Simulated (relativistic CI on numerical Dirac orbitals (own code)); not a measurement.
**Relativistic CI calculation, with input and output: Re⁴⁺**

- system: Re⁴⁺.
- method: Dirac-Coulomb-Breit CI, KLI orbitals optimised for each configuration, model QED (radiative potential, 1s self-energy scaled to tabulated hydrogen-like ionisation energies), valence Slater integrals scaled by 0.9, one configuration in a parametric crystal field (relativistic CI on numerical Dirac orbitals, in-house)

**The input**
```
atom Re  Z=75  charge=4  electrons=71
nucleus A=187  rms_radius_fm=5.3698
hamiltonian dirac-coulomb  breit=on  qed=on  c_scale=1
orbitals kli  potential=per-configuration
slater_scale 0.9
correlation none
mixing on
configurations
  [Xe] 4f14 5d3
end
crystal_field Oh 10Dq=56100
```

Hardware: 1 CPU thread, shared host.

The program writes its results to a structured record and prints no log; tables and figures of this report are taken from that record.

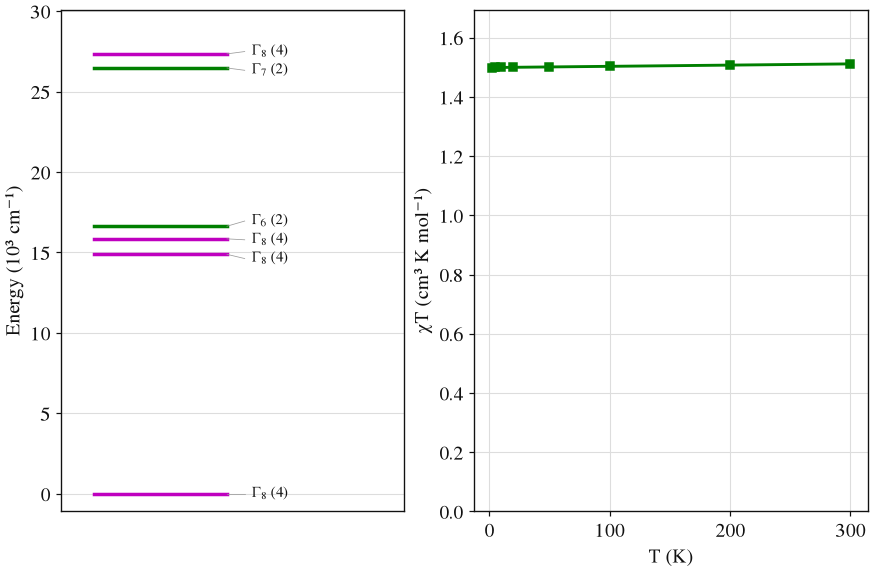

Re⁴⁺ (5d³) in a field of Oh symmetry with 10Dq = 56,100 cm⁻¹. Labels give the double-group representation and, in brackets, the degeneracy; the lowest 6 of 39 levels are drawn. One open-shell configuration in a parametric field without covalency; powder susceptibility by Van Vleck's formula. The ground level is Γ₈, a quartet, with total spin S = 1.48 (from expectation values). The next level lies at 14,900 cm⁻¹ (Γ₈). The field lowers the ground state by 59,400 cm⁻¹ against the free ion. χT is 1.50 cm³ K mol⁻¹ at 2 K, 1.50 at 50 K and 1.51 at 300 K, an effective moment of 3.48 μB at room temperature.

**Results in brief**

| quantity | value |
| --- | --- |
| outcome | converged |
| levels computed | 39 |
